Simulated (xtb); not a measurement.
# GFN1-xTB run of AlSiH5SO2 ((OH)2Al-S-SiH3)

Aim: the vertical ionisation energy of AlSiH5SO2 ((OH)2Al-S-SiH3) at GFN1-xTB, from 2 runs. 

Program for the calculation: xtb 6.7.1.

20 further runs of the same task are left out: 20 set aside as unsound or not needed.

### Step 1. The system as given

AlSiH5SO2 has 10 atoms, charge 0, and is taken as a singlet. Geometry: a GFN2-xTB relaxation, a rough one for these elements and not checked as a minimum.

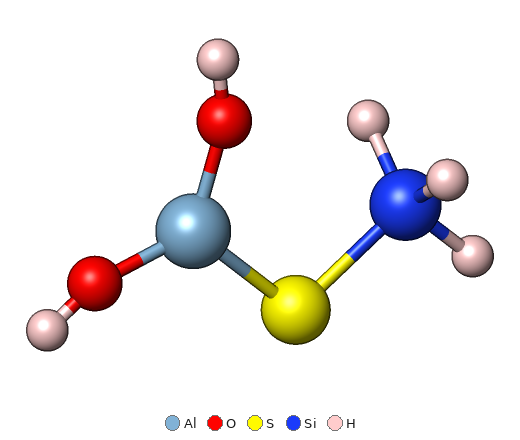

The structure, seen from a chosen angle (aluminium light blue, oxygen red, sulfur yellow, silicon blue, hydrogen pink).

### Step 2. Energy and gradient at GFN1-xTB

Contents of .CHRG:

```
0
```

Contents of .UHF:

```
0
```

Contents of struc.tmol:

```
$coord
     -1.424588936310      0.835561303265      1.869600541399  al
     -3.667920613376      1.327948342297      3.959316381793  o
      1.284257874296      2.370982676784      1.728286821799  o
     -1.931489071980     -2.080739641303     -1.035418738205  s
      1.593228095672     -1.796978366429     -3.050887239163  si
     -5.208293069342      1.177034813984      4.849906509807  h
      2.517493143226      3.573887841415      2.206028483366  h
      1.237241488315     -3.693394121536     -5.014274888127  h
      1.900100721050      0.726070571604     -4.121813931250  h
      3.700008162972     -2.440373420080     -1.390743941418  h
$end
```

Command:

```sh
xtb struc.tmol --grad --json --gfn 1 > xtb.out 2> xtb.err
```

Output:

```text
* xtb version 6.7.1
[...]
          :  # basis functions                  48          :
[...]
          :  # electrons                        30          :
[...]
          :  Hamiltonian                  GFN1-xTB          :
[...]
          :  net charge                          0          :
          :  unpaired electrons                  0          :
[...]
   *** convergence criteria satisfied after 11 iterations ***
[...]
         ::                     SUMMARY                     ::
         :::::::::::::::::::::::::::::::::::::::::::::::::::::
         :: total energy             -19.152638756978 Eh    ::
         :: gradient norm              0.051433774507 Eh/a0 ::
         :: HOMO-LUMO gap              4.603428350453 eV    ::
         ::.................................................::
         :: SCC energy               -19.266712092514 Eh    ::
         :: -> electrostatic           0.101055101207 Eh    ::
         :: repulsion energy           0.117728147004 Eh    ::
         :: dispersion energy         -0.003654811468 Eh    ::
         :: halogen bond corr.         0.000000000000 Eh    ::
         :: add. restraining           0.000000000000 Eh    ::
         :: total charge              -0.000000000000 e     ::
         :::::::::::::::::::::::::::::::::::::::::::::::::::::
[...]
        15        2.0000           -0.4209228             -11.4539 (HOMO)
        16                         -0.2517499              -6.8505 (LUMO)
[...]
     #   Z sym  total        # sym  WBO       # sym  WBO       # sym  WBO
 ---------------------------------------------------------------------------
     1  13      3.719 --     2      1.185     3      1.166     4      1.122
                             5      0.166
     2   8      2.096 --     1      1.185     6      0.837
     3   8      2.102 --     1      1.166     7      0.839
     4  16      2.563 --     5      1.303     1      1.122
     5  14      4.278 --     4      1.303     8      0.930    10      0.917
                             9      0.917     1      0.166
     6   1      0.870 --     2      0.837
     7   1      0.871 --     3      0.839
     8   1      0.990 --     5      0.930
     9   1      0.990 --     5      0.917
    10   1      0.990 --     5      0.917
 ---------------------------------------------------------------------------
[...]
          | TOTAL ENERGY              -19.152638756978 Eh   |
          | GRADIENT NORM               0.051433774507 Eh/α |
          | HOMO-LUMO GAP               4.603428350453 eV   |
           -------------------------------------------------
[...]
```

Standard error:

```text
normal termination of xtb
```

Wall time 0.038 s (1 thread of Arm Neoverse N1, shared host).

### Step 3. The doublet cation

Contents of in.coord:

```
$coord angs
    -0.7538600     0.4421600     0.9893500  Al
    -1.9409800     0.7027200     2.0951800  O
     0.6796000     1.2546700     0.9145700  O
    -1.0221000    -1.1010800    -0.5479200  S
     0.8431000    -0.9509200    -1.6144600  Si
    -2.7561100     0.6228600     2.5664600  H
     1.3322000     1.8912200     1.1673800  H
     0.6547200    -1.9544600    -2.6534400  H
     1.0054900     0.3842200    -2.1811700  H
     1.9579600    -1.2913900    -0.7359500  H
$end
```

Command:

```sh
xtb in.coord -c 1 --uhf 1 --gfn 1 --grad --json > xtb.out
```

Output:

```text
* xtb version 6.7.1
[...]
          :  # basis functions                  48          :
[...]
          :  # electrons                        29          :
[...]
          :  Hamiltonian                  GFN1-xTB          :
[...]
          :  net charge                          1          :
          :  unpaired electrons                  1          :
[...]
   *** convergence criteria satisfied after 16 iterations ***
[...]
         ::                     SUMMARY                     ::
         :::::::::::::::::::::::::::::::::::::::::::::::::::::
         :: total energy             -18.619198317153 Eh    ::
         :: gradient norm              0.037478603870 Eh/a0 ::
         :: HOMO-LUMO gap              5.369638176805 eV    ::
         ::.................................................::
         :: SCC energy               -18.733271652693 Eh    ::
         :: -> electrostatic           0.164673842373 Eh    ::
         :: repulsion energy           0.117728147008 Eh    ::
         :: dispersion energy         -0.003654811468 Eh    ::
         :: halogen bond corr.         0.000000000000 Eh    ::
         :: add. restraining           0.000000000000 Eh    ::
         :: total charge               1.000000000000 e     ::
         :::::::::::::::::::::::::::::::::::::::::::::::::::::
[...]
        15        1.2921           -0.6399085             -17.4128 (HOMO)
        16                         -0.4425780             -12.0432 (LUMO)
[...]
     #   Z sym  total        # sym  WBO       # sym  WBO       # sym  WBO
 ---------------------------------------------------------------------------
     1  13      3.556 --     2      1.281     3      1.235     4      0.816
                             5      0.124
     2   8      2.151 --     1      1.281     6      0.790
     3   8      2.135 --     1      1.235     7      0.794
     4  16      2.287 --     5      1.233     1      0.816
     5  14      3.809 --     4      1.233     8      0.823     9      0.787
                            10      0.780     1      0.124
     6   1      0.827 --     2      0.790
     7   1      0.831 --     3      0.794
     8   1      0.895 --     5      0.823
     9   1      0.909 --     5      0.787
    10   1      0.910 --     5      0.780
 ---------------------------------------------------------------------------
[...]
          | TOTAL ENERGY              -18.619198317153 Eh   |
          | GRADIENT NORM               0.037478603870 Eh/α |
          | HOMO-LUMO GAP               5.369638176805 eV   |
           -------------------------------------------------
[...]
```

Standard error:

```text
normal termination of xtb
```

It took 0.042 s on 1 thread of Arm Neoverse N1, shared host.

### Step 4. Outcome

At GFN1-xTB:

```
                                          quantity         value
                   singlet AlSiH5SO2: total energy  -19.15264 Eh
                  singlet AlSiH5SO2: dipole moment        2.10 D
                    singlet AlSiH5SO2: HOMO energy     -11.45 eV
                    singlet AlSiH5SO2: LUMO energy      -6.85 eV
                  singlet AlSiH5SO2: HOMO–LUMO gap       4.60 eV
              singlet AlSiH5SO2: dispersion energy  -9.60 kJ/mol
       singlet AlSiH5SO2: largest force on an atom    1.640 eV/Å
                      doublet cation: total energy  -18.61920 Eh
       doublet cation: HOMO energy (partly filled)     -17.41 eV
                       doublet cation: LUMO energy     -12.04 eV
                 doublet cation: dispersion energy  -9.60 kJ/mol
          doublet cation: largest force on an atom    1.045 eV/Å
vertical ionisation energy (to the doublet cation)     14.516 eV
```

**Reading.** The vertical ionisation energy comes to 14.52 eV (335 kcal/mol). The largest force (singlet AlSiH5SO2) is 1.64 eV/Å: the shape isn't a stationary point for this species at this level. xTB total energies overstate such differences by several eV unless an empirical shift is taken off; none is applied here. Mulliken charges (singlet AlSiH5SO2) run from -0.62 on O2 to +0.61 on Al1. Mulliken charges (doublet cation) run from -0.60 on O3 to +0.75 on Al1.
